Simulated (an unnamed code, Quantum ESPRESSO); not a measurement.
# The work function of Ni(100), 5 layers, one monolayer of C on top sites, level by level, part 2 of 12

How much energy does it take to lift an electron out of Ni(100), 5 layers, one monolayer of C on top sites, and how far do the settings matter?

Quantum ESPRESSO 7.5; plane-wave DFT, PBE, GBRV ultrasoft pseudopotentials; geometry and cross-check by the unnamed code with PAW datasets.

So far. Step 2 (Relaxation with the unnamed code): The relaxation lowers the energy by 92 meV an atom. Held were the atoms numbered 1, 2 and 3; the forces quoted are those on the free ones.

## Step 3: Self-consistent run

A dipole correction (tefield, dipfield, eamp = 0) lets each face keep its own vacuum level; its ramp sits in the vacuum at emaxpos, and symmetry is switched off.

Level of this step: plane-wave DFT, PBE, GBRV ultrasoft pseudopotentials (Quantum ESPRESSO 7.5).

scf.in reads:

```
&control
  prefix = 'scf'
  outdir = './out'
  pseudo_dir = './pseudo'
  calculation = 'scf'
  tprnfor = .true.
  tefield = .true.
  dipfield = .true.
/
&system
  ibrav = 0
  nat = 6
  ntyp = 2
  ecutwfc = 40
  ecutrho = 200
  occupations = 'smearing'
  smearing = 'mv'
  degauss = 0.02
  edir = 3
  emaxpos = 0.97
  eopreg = 0.04
  eamp = 0.0
  nspin = 2
  starting_magnetization(1) = 0.12
/
&electrons
  conv_thr = 1e-07
  mixing_beta = 0.4
  electron_maxstep = 120
  mixing_mode = 'local-TF'
/
ATOMIC_SPECIES
  Ni  58.6934  ni_pbe_v1.4.uspp.F.UPF
  C   12.0110  c_pbe_v1.2.uspp.F.UPF
CELL_PARAMETERS angstrom
  2.48901586980000 0.00000000000000 0.00000000000000
  0.00000000000000 2.48901586980000 0.00000000000000
  0.00000000000000 0.00000000000000 26.04000000000000
ATOMIC_POSITIONS crystal
  Ni  0.000000000000 0.000000000000 0.318740399400
  Ni  0.500000000000 0.500000000000 0.386328725000
  Ni  0.000000000000 0.000000000000 0.453917050700
  Ni  0.500000000000 0.500000000000 0.520739414669
  Ni  -0.000000000000 0.000000000000 0.591548425838
  C   0.000000000000 0.000000000000 0.655857039196
K_POINTS automatic
  12 12 1 0 0 0
```

On the command line:

```sh
OMP_NUM_THREADS=1 mpirun -n 4 pw.x -nk 4 -in scf.in > scf.out
```

The program printed:

```text
Program PWSCF v.7.5 starts
[citation notice left out]

     Parallel version (MPI & OpenMP), running on       4 processor cores
     Number of MPI processes:                 4
     Threads/MPI process:                     1

     MPI processes distributed on     1 nodes
[...]
Current dimensions of program PWSCF are:
     Max number of different atomic species (ntypx) = 10
     Max number of k-points (npk) =  40000
     Max angular momentum in pseudopotentials (lmaxx) =  4
     Presently no symmetry can be used with electric field

     K-points division:     npool     =       4
     Subspace diagonalization in iterative solution of the eigenvalue problem:
     a serial algorithm will be used

     G-vector sticks info
     --------------------
     sticks:   dense  smooth     PW     G-vecs:    dense   smooth      PW
     Sum         349     285     97                52065    37235    7129

     Using Slab Decomposition

     bravais-lattice index     =            0
     lattice parameter (alat)  =       4.7036  a.u.
     unit-cell volume          =    1088.6616 (a.u.)^3
     number of atoms/cell      =            6
     number of atomic types    =            2
     number of electrons       =        94.00
     number of Kohn-Sham states=           56
     kinetic-energy cutoff     =      40.0000  Ry
     charge density cutoff     =     200.0000  Ry
     scf convergence threshold =      1.0E-07
     mixing beta               =       0.4000
     number of iterations used =            8  local-TF  mixing
     Exchange-correlation= SLA  PW   PBE  PBE
                           (   1   4   3   4   0   0   0)

     celldm(1)=   4.703558  celldm(2)=   0.000000  celldm(3)=   0.000000
     celldm(4)=   0.000000  celldm(5)=   0.000000  celldm(6)=   0.000000

     crystal axes: (cart. coord. in units of alat)
               a(1) = (   1.000000   0.000000   0.000000 )
               a(2) = (   0.000000   1.000000   0.000000 )
               a(3) = (   0.000000   0.000000  10.461966 )

     reciprocal axes: (cart. coord. in units 2 pi/alat)
               b(1) = (  1.000000  0.000000  0.000000 )
               b(2) = (  0.000000  1.000000  0.000000 )
               b(3) = (  0.000000  0.000000  0.095584 )

     PseudoPot. # 1 for Ni read from file:
     ./pseudo/ni_pbe_v1.4.uspp.F.UPF
     Pseudo is Ultrasoft + core correction, Zval = 18.0
     Generated by new atomic code, or converted to UPF format
     Using radial grid of  865 points,  6 beta functions with:
                l(1) =   0
                l(2) =   0
                l(3) =   1
                l(4) =   1
                l(5) =   2
                l(6) =   2
     Q(r) pseudized with 10 coefficients,  rinner =    0.980   0.980   0.980
                                                       0.980   0.980

     PseudoPot. # 2 for C  read from file:
     ./pseudo/c_pbe_v1.2.uspp.F.UPF
     Pseudo is Ultrasoft + core correction, Zval =  4.0
     Generated by new atomic code, or converted to UPF format
     Using radial grid of  721 points,  4 beta functions with:
                l(1) =   0
                l(2) =   0
                l(3) =   1
                l(4) =   1
     Q(r) pseudized with  8 coefficients,  rinner =    1.100   1.100   1.100

     atomic species   valence    mass     pseudopotential
     Ni               18.00    58.69340     Ni( 1.00)
     C                 4.00    12.01100     C ( 1.00)

     Starting magnetic structure
     atomic species   magnetization
     Ni              0.120
     C               0.000

     No symmetry found

   Cartesian axes

     site n.     atom                  positions (alat units)
         1        Ni     tau(   1) = (   0.0000000   0.0000000   3.3346513  )
         2        Ni     tau(   2) = (   0.5000000   0.5000000   4.0417581  )
         3        Ni     tau(   3) = (   0.0000000   0.0000000   4.7488649  )
         4        Ni     tau(   4) = (   0.5000000   0.5000000   5.4479582  )
         5        Ni     tau(   5) = (   0.0000000   0.0000000   6.1887597  )
         6        C      tau(   6) = (   0.0000000   0.0000000   6.8615542  )

     number of k points=    74  Marzari-Vanderbilt smearing, width (Ry)=  0.0200
                       cart. coord. in units 2pi/alat
        k(    1) = (   0.0000000   0.0000000   0.0000000), wk =   0.0069444
        k(    2) = (   0.0000000   0.0833333   0.0000000), wk =   0.0138889
        k(    3) = (   0.0000000   0.1666667   0.0000000), wk =   0.0138889
        k(    4) = (   0.0000000   0.2500000   0.0000000), wk =   0.0138889
        k(    5) = (   0.0000000   0.3333333   0.0000000), wk =   0.0138889
        k(    6) = (   0.0000000   0.4166667   0.0000000), wk =   0.0138889
        k(    7) = (   0.0000000  -0.5000000   0.0000000), wk =   0.0069444
        k(    8) = (   0.0833333   0.0000000   0.0000000), wk =   0.0138889
        k(    9) = (   0.0833333   0.0833333   0.0000000), wk =   0.0138889
        k(   10) = (   0.0833333   0.1666667   0.0000000), wk =   0.0138889
[...]
k(   74) = (  -0.5000000  -0.5000000   0.0000000), wk =   0.0069444

     Dense  grid:    52065 G-vectors     FFT dimensions: (  24,  24, 225)

     Smooth grid:    37235 G-vectors     FFT dimensions: (  20,  20, 200)

     Check: negative core charge=   -0.000013
     Generating pointlists ...
     new r_m :   0.2775 (alat units)  1.3054 (a.u.) for type    1
     new r_m :   0.2775 (alat units)  1.3054 (a.u.) for type    2

     Initial potential from superposition of free atoms

     starting charge      84.0000, renormalised to      94.0000

     negative rho (up, down):  1.215E-03 9.502E-04

     Adding external electric field

     Computed dipole along edir(3) :
        Dipole               -4.7236 Ry au,        -12.0063 Debye
        Dipole field         -0.0545 Ry au,

        Potential amp.        5.1515 Ry
        Total length         47.2401 bohr

     Adding external electric field

     Computed dipole along edir(3) :
        Dipole               -4.7236 Ry au,        -12.0063 Debye
        Dipole field         -0.0545 Ry au,

        Potential amp.        5.1515 Ry
        Total length         47.2401 bohr

     Starting wfcs are   69 randomized atomic wfcs

     Self-consistent Calculation

[...]
absolute magnetization    =     3.27 Bohr mag/cell

     iteration # 59     ecut=    40.00 Ry     beta= 0.40
[...]
negative rho (up, down):  2.857E-04 3.411E-04

[...]
Dipole               -0.1048 Ry au,         -0.2663 Debye
[...]
Dipole               -0.1048 Ry au,         -0.2663 Debye
[...]
total energy              =   -1727.49683544 Ry
     estimated scf accuracy    <       0.00002218 Ry

     total magnetization       =     2.82 Bohr mag/cell
     absolute magnetization    =     3.27 Bohr mag/cell

     iteration # 60     ecut=    40.00 Ry     beta= 0.40
[...]
negative rho (up, down):  3.088E-04 3.653E-04

[...]
Dipole               -0.1064 Ry au,         -0.2705 Debye
[...]
Dipole               -0.1064 Ry au,         -0.2705 Debye
[...]
total energy              =   -1727.49683710 Ry
     estimated scf accuracy    <       0.00002108 Ry

     total magnetization       =     2.82 Bohr mag/cell
     absolute magnetization    =     3.27 Bohr mag/cell

     iteration # 61     ecut=    40.00 Ry     beta= 0.40
[...]
negative rho (up, down):  3.153E-04 3.745E-04

[...]
Dipole               -0.1062 Ry au,         -0.2700 Debye
[...]
Dipole               -0.1062 Ry au,         -0.2700 Debye
[...]
total energy              =   -1727.49683781 Ry
     estimated scf accuracy    <       0.00003576 Ry

     total magnetization       =     2.82 Bohr mag/cell
     absolute magnetization    =     3.27 Bohr mag/cell

     iteration # 62     ecut=    40.00 Ry     beta= 0.40
[...]
negative rho (up, down):  3.146E-04 3.751E-04

[...]
Dipole               -0.1062 Ry au,         -0.2700 Debye
[...]
Dipole               -0.1062 Ry au,         -0.2700 Debye
[...]
total energy              =   -1727.49683812 Ry
     estimated scf accuracy    <       0.00000048 Ry

     total magnetization       =     2.82 Bohr mag/cell
     absolute magnetization    =     3.27 Bohr mag/cell

     iteration # 63     ecut=    40.00 Ry     beta= 0.40
[...]
negative rho (up, down):  3.240E-04 3.850E-04

[...]
Dipole               -0.1059 Ry au,         -0.2692 Debye
[...]
Dipole               -0.1059 Ry au,         -0.2692 Debye
[...]
total energy              =   -1727.49683821 Ry
     estimated scf accuracy    <       0.00000249 Ry

     total magnetization       =     2.82 Bohr mag/cell
     absolute magnetization    =     3.27 Bohr mag/cell

     iteration # 64     ecut=    40.00 Ry     beta= 0.40
[...]
negative rho (up, down):  3.476E-04 4.092E-04

[...]
Dipole               -0.1054 Ry au,         -0.2678 Debye
[...]
Dipole               -0.1054 Ry au,         -0.2678 Debye
[...]
total energy              =   -1727.49683827 Ry
     estimated scf accuracy    <       0.00000029 Ry

     total magnetization       =     2.82 Bohr mag/cell
     absolute magnetization    =     3.27 Bohr mag/cell

     iteration # 65     ecut=    40.00 Ry     beta= 0.40
[...]
negative rho (up, down):  3.482E-04 4.098E-04

[...]
Dipole               -0.1053 Ry au,         -0.2677 Debye
[...]
Dipole               -0.1053 Ry au,         -0.2677 Debye
[...]
total energy              =   -1727.49683829 Ry
     estimated scf accuracy    <       0.00000011 Ry

     total magnetization       =     2.82 Bohr mag/cell
     absolute magnetization    =     3.27 Bohr mag/cell

     iteration # 66     ecut=    40.00 Ry     beta= 0.40
[...]
negative rho (up, down):  3.530E-04 4.143E-04

[...]
Dipole               -0.1057 Ry au,         -0.2688 Debye
[...]
Dipole               -0.1057 Ry au,         -0.2688 Debye
[...]
Magnetic moment per site  (integrated on atomic sphere of radius R)
     atom   1 (R=0.278)  charge= 14.5258  magn=  0.7512
     atom   2 (R=0.278)  charge= 14.5016  magn=  0.7092
     atom   3 (R=0.278)  charge= 14.5026  magn=  0.6788
     atom   4 (R=0.278)  charge= 14.5133  magn=  0.6012
     atom   5 (R=0.278)  charge= 14.5165  magn=  0.0758
     atom   6 (R=0.278)  charge=  1.9731  magn=  0.0104

[...]
End of self-consistent calculation

     Number of k-points >= 100: set verbosity='high' to print the bands.

     the Fermi energy is     2.9946 ev

!    total energy              =   -1727.49683828 Ry
     estimated scf accuracy    <       0.00000001 Ry
     smearing contrib. (-TS)   =       0.00053036 Ry
     internal energy E=F+TS    =   -1727.49736864 Ry

     The total energy is F=E-TS. E is the sum of the following terms:
     one-electron contribution =  -18025.06491635 Ry
     hartree contribution      =    9023.03415840 Ry
     xc contribution           =    -180.92242529 Ry
     ewald contribution        =    7455.45568554 Ry
     electric field correction =       0.00012905 Ry

     total magnetization       =     2.82 Bohr mag/cell
     absolute magnetization    =     3.27 Bohr mag/cell

     convergence has been achieved in  66 iterations

     negative rho (up, down):  3.530E-04 4.143E-04

     Forces acting on atoms (cartesian axes, Ry/au):

     atom    1 type  1   force =    -0.00000005   -0.00000001    0.01408083
     atom    2 type  1   force =     0.00000001   -0.00000004   -0.01520656
     atom    3 type  1   force =     0.00000001    0.00000000    0.00259768
     atom    4 type  1   force =    -0.00000005    0.00000013   -0.00223937
     atom    5 type  1   force =     0.00000011   -0.00000015   -0.00025986
     atom    6 type  2   force =    -0.00000004    0.00000007    0.00102728

     Total force =     0.021033     Total SCF correction =     0.001274

[...]
=------------------------------------------------------------------------------=
   JOB DONE.
=------------------------------------------------------------------------------=
[key lines of the parts left out:]
Dipole field         -0.0012 Ry au,
```

Numbers from this step:

```
free energy             : -23503.7919 eV
Fermi energy            : 2.995 eV
total moment            : 2.82 μB
absolute magnetization  : 3.27 μB
dipole along the normal : -0.05596 e·Å
site moments            : 0.7512, 0.7092, 0.6788, 0.6012, 0.0758, 0.0104 μB
```

The run needed 66 iterations to bring the estimated error under 1e-07 Ry; the largest force on any atom, held or free, is 0.39 eV/Å. The cell keeps a moment of 2.8 μB.

## Step 4: Electrostatic potential

plot_num = 11 writes the bare and Hartree potential. It leaves out exchange and correlation, which fade slowly, so it flattens close to the surface.

pot.in reads:

```
&inputpp
  prefix = 'scf'
  outdir = './out'
  filplot = 'pot.dat'
  plot_num = 11
/
```

On the command line:

```sh
OMP_NUM_THREADS=1 mpirun -n 4 pp.x -in pot.in > pot.out
```

The program printed:

```text
[banner, memory and clock lines left out]
Program POST-PROC v.7.5 starts

          URL

     ./out/scf.save/

     IMPORTANT: XC functional enforced from input :
     Exchange-correlation= PBE
                           (   1   4   3   4   0   0   0)
     Any further DFT definition will be discarded
     Please, verify this is what you really want

     Check: negative core charge=   -0.000013

     negative rho (up, down):  3.530E-04 4.143E-04

     Adding external electric field

     Computed dipole along edir(3) :
        Dipole               -0.1057 Ry au,         -0.2688 Debye
        Dipole field         -0.0012 Ry au,

        Potential amp.        0.1153 Ry
        Total length         47.2401 bohr

     Adding external electric field

     Computed dipole along edir(3) :
        Dipole               -0.1057 Ry au,         -0.2688 Debye
        Dipole field         -0.0012 Ry au,

        Potential amp.        0.1153 Ry
        Total length         47.2401 bohr

     Calling punch_plot, plot_num =  11

     Adding external electric field

     Computed dipole along edir(3) :
        Dipole               -0.1057 Ry au,         -0.2688 Debye
        Dipole field         -0.0012 Ry au,

        Potential amp.        0.1153 Ry
        Total length         47.2401 bohr

     Writing data to file  pot.dat
     Message from routine chdens:
     namelist plot not found or invalid, exiting
```

This step gave:

- work function of the upper face: 6.523 eV
- slope of the potential above: 1.24e-4 eV/Å
- upper vacuum line continued to the top atoms, over the Fermi level: 6.522 eV
- work function of the lower face: 4.889 eV
- slope of the potential below: -2.26e-4 eV/Å
- lower vacuum line continued to the bottom atoms, over the Fermi level: 4.887 eV

The potential energy, planar mean oscillates, so the rows of the table below give means over windows of 1.85 Å about each position, cut where the curve ends. Its maxima inside the range that stand out by 2 % of the span (Å: eV): 9.1: -2.09, 11.0: -2.30, 12.7: -2.39, 14.5: -1.66, 16.3: -0.315, 25.1: 6.52. Its minima: 8.3: -21.3, 10.1: -21.5, 11.8: -21.5, 13.5: -21.4, 15.4: -21.6, 17.0: -10.5.

Electrostatic potential energy of an electron, with the sawtooth; zero at the Fermi level. Table of potential energy, planar mean by z; means over each step:

| z (Å) | potential energy, planar mean (eV) |
| --- | --- |
| 0.93 | 4.92 |
| 2.78 | 4.89 |
| 4.63 | 4.88 |
| 6.48 | 4.04 |
| 8.33 | -10.1 |
| 10.18 | -10.6 |
| 12.03 | -10.7 |
| 13.88 | -10.4 |
| 15.73 | -10.1 |
| 17.58 | -1.50 |
| 19.43 | 6.46 |
| 21.28 | 6.52 |
| 23.13 | 6.52 |
| 24.98 | 6.35 |

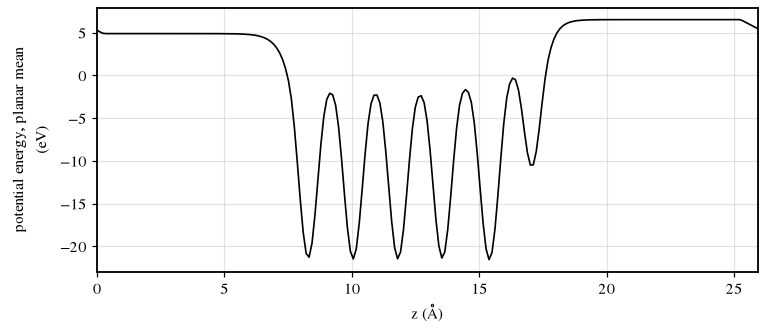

Potential energy, planar mean, plotted against z.

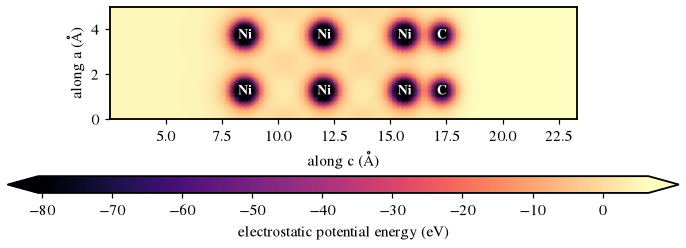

Electrostatic potential energy in the ca plane at fractional y = 0.000, with atoms of Ni and C within 0.2 Å of it. With pseudopotentials it is smooth inside the atoms' cores, unlike the true potential. The map starts off the cell's origin, so that atoms lie inside it. The far vacuum is left out of the map.

The vacuum is flat to 0.2 meV/Å, so its level is well defined. Inside the slab the curve depends on the local part of the pseudopotentials; only the vacuum level has a meaning of its own.

## Step 5: Macroscopic average

A running mean over one period damps the atomic wiggles and leaves the mean of this pseudopotential's potential.

avg.in reads:

```
1
pot.dat
1.0
592
3
3.3259179793
```

On the command line:

```sh
OMP_NUM_THREADS=1 average.x < avg.in > avg.out
```

The program printed:

```text
[banner, memory and clock lines left out]
Program AVERAGE v.7.5 starts

          URL

     Reading header from file  pot.dat
     Reading data from file  pot.dat
     Output written to file avg.dat

[...]
```

Read from the output:

```
average.x's running mean inside the slab, on the run's own zero                  : -8.014 eV
mean potential by an exact Fourier window inside the slab, on the run's own zero : -8.014 eV
```

The potential energy (planar mean) oscillates, so the rows of the table below give means over windows of 1.76 Å about each position, cut where the curve ends. Its maxima inside the range that stand out by 2 % of the span (Å: eV): 9.2: -2.07, 11.0: -2.21, 12.7: -2.35, 14.5: -1.66, 16.4: -0.288, 25.2: 6.53. Its minima: 8.3: -21.3, 10.0: -21.4, 11.8: -21.4, 13.5: -21.4, 15.4: -21.6, 17.1: -10.7.

Electrostatic potential energy of an electron, with the sawtooth; zero at the Fermi level; window 1.7600 Å. The potential energy by z; means over each step:

```
z (Å)  planar mean (eV)  running mean (eV)
 0.88              4.92               5.01
 2.64              4.89               4.89
 4.40              4.88               4.88
 6.16              4.54               4.14
 7.92             -9.18              -7.30
 9.68             -10.9              -10.9
11.44             -11.0              -11.0
13.20             -11.0              -11.0
14.96             -10.6              -10.4
16.72             -5.06              -5.58
18.48              5.34               4.15
20.24              6.52               6.51
22.00              6.52               6.52
23.76              6.52               6.52
25.52              6.21               6.08
```

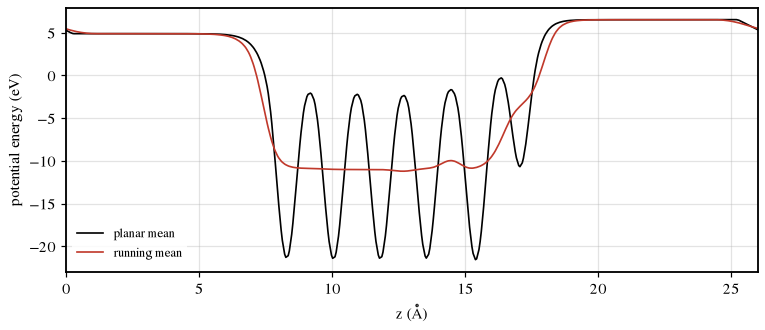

Potential energy, plotted against z.

Where the running mean is not flat inside, average.x's window, rounded to the grid, doesn't match the spacings there.

(Continued in part 3 of 12.)

[Logs are printed without paths, hosts, clocks, repeated set-up lines and the standing remarks that a program may print on its own settings, such as how far it seeks lower states.]

[Hosts, paths, dates, database ids (printed as entryN), source tags and the programs' standing remarks are cut or masked in the printed files.]

[Maps of the electrostatic potential energy from the unnamed code leave out the sawtooth potential of an applied field or a dipole correction, so their vacuum need not be flat; planar profiles and work functions include it.]
